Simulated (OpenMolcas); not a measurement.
**N2: vibrational levels from the curve calculation**

N2, SMILES N#N, computed with NEVPT2/ANO-RCC-VDZP, DKH2 (OpenMolcas 26.06).

The run did not end well. The geometry comes from this level: PBE0-D4/def2-TZVP.

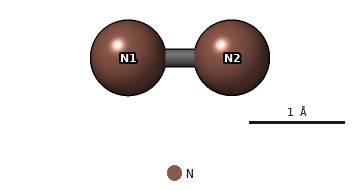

**Figure 1.** The input geometry (ball-and-stick view, seen at a tilt; atoms are numbered from 1 in the order of the input). Bond lengths as drawn: N–N 1.09 Å.

### Outcome

| quantity | value |
| --- | --- |
| outcome | not converged |
| hardware | 1 thread of Intel Xeon @ 2.50GHz (Skylake/Cascade Lake), 160 GiB of memory available, shared host |
| peak memory | 0.084 GiB |

### What went wrong

The run did not converge. Its last values are not results.

### The input
```
>>> EXPORT MOLCAS_PRINT=2
&VIBROT
RoVibrational
Atoms = 0 N 0 N
Potential
1.64784 -109.07850705
1.72910 -109.19080484
1.81225 -109.26860118
1.89351 -109.31708610
1.97665 -109.34545509
2.05980 -109.35776305
2.14106 -109.35833000
2.22421 -109.35038789
2.30547 -109.33671697
2.40940 -109.31358753
2.53223 -109.28156975
2.67585 -109.24169320
2.98577 -109.16003454
3.49977 -109.06707500
4.11771 -109.03412112
4.94163 -109.08661128
6.17751 -109.29283506
Plot=1.65 6.18 0.1
Grid = 199
Range = 1.648 6.178
Vibrations = 3
Rotations = 0 3
Orbital = 0
```

Launched with:
```bash
export MOLCAS_MEM=1860
pymolcas step6.inp > step6.log
```

### Output
```
--- Start Module: vibrot ---

                                              &VIBROT

                       available to each process: 1.9 GB of memory, 1 thread

 Vibration-Rotation spectrum for the NN   molecule.

 Rotational quantum number range   0  3
 Electronic angular momentum       0
 Vibrational quantum number range  0  2
 Mass of atom  14 N    25526.042375 au
 Mass of atom  14 N    25526.042375 au
 Reduced mass          12763.021188 au

 Statistics for numerical integration
 Number of steps           199
 Step length               0.006674
 Radial integration range  1.648000  6.178000 au
 logarithmic range         0.499562  1.820995

 Spectroscopic constants will be computed
 Matrix elements of operators will not be computed

 Potential read from input
       R(au)     E(au)
     1.647840 -109.078507
     1.729100 -109.190805
     1.812250 -109.268601
     1.893510 -109.317086
     1.976650 -109.345455
     2.059800 -109.357763
     2.141060 -109.358330
     2.224210 -109.350388
     2.305470 -109.336717
     2.409400 -109.313588
     2.532230 -109.281570
     2.675850 -109.241693
     2.985770 -109.160035
     3.499770 -109.067075
     4.117710 -109.034121
     4.941630 -109.086611
     6.177510 -109.292835
 A plot file of the potential will be generated
 Generating plot file:VIBPLT0

 Scaling parameter for potential:    1.000000

 extremum points
                        R(au)         Value
 Max point         4.162345   -109.033996
 Min point         2.104157   -109.359263
 Extrapolated value at infinity  -109.640439

 Eigenstates

  Vib. q.n.   Rot. q.n.    Energy
 ###############################################################################
 ###    Location: VibRot                                                     ###
 ###    Failed to find a state.Try decreasing STEP.                          ###
 ###############################################################################
--- Stop Module: vibrot /rc=_RC_NOT_CONVERGED_ ---

.#######################.
.# Convergence problem #.
.#######################.

    Timing: Wall=0.03 User=0.02 System=0.01
```

Run time: the OpenMolcas run behind this (2 atoms in its input) lasted 0.28 s of wall time on one thread of Intel Xeon Platinum 8259CL (Skylake/Cascade Lake). The machine was shared with other jobs.
